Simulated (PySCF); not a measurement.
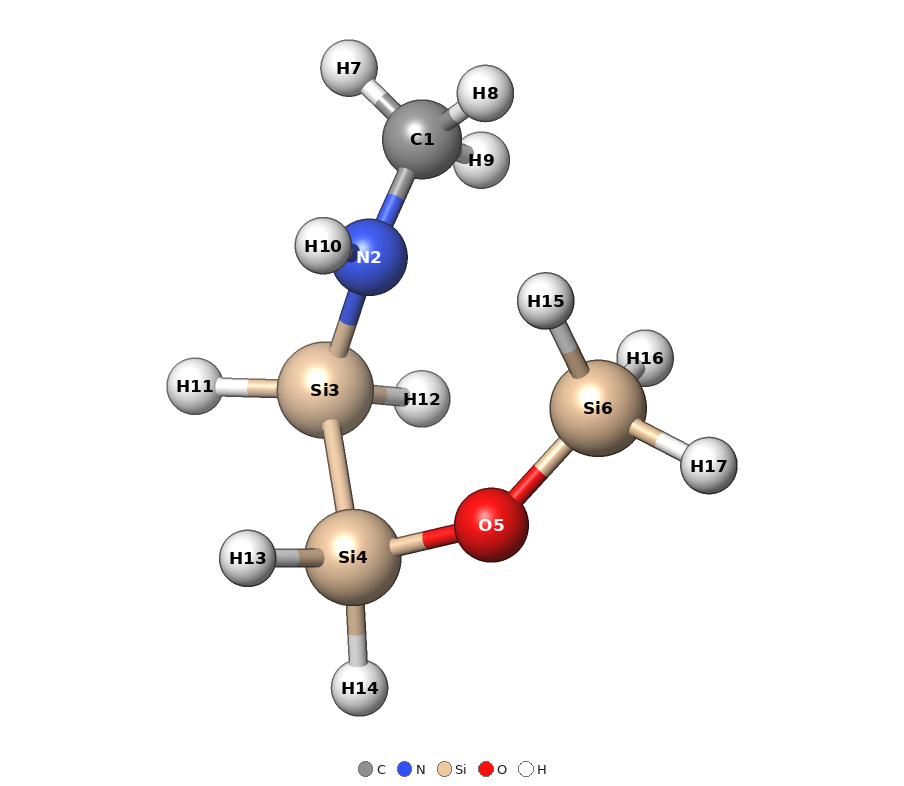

The geometry was computed by an optimisation with PBE0-D3(BJ)/def2-SVP. No frequency run is at hand to confirm it as a minimum. Method: delta-SCF UKS SCAN, pcX-2 on the ionised atom, pcseg-1 elsewhere, spin-free X2C (PySCF 2.14.0).

Give the core-electron binding energies (to vacuum; p and d levels without spin–orbit splitting) of C1 1s, N2 1s, Si3 1s, Si3 2p, Si4 1s, Si4 2p, O5 1s, Si6 1s, Si6 2p.

```tsv
atom	level	binding energy (eV)
C1	1s	291.6
N2	1s	404.5
Si3	1s	1846.3
Si3	2p	106.7
Si4	1s	1846.8
Si4	2p	107.2
O5	1s	537.5
Si6	1s	1847.2
Si6	2p	107.4
```

Run time: the PySCF run behind this (17 atoms in its input) took 2.6 min of wall time on one thread (processor not recorded).
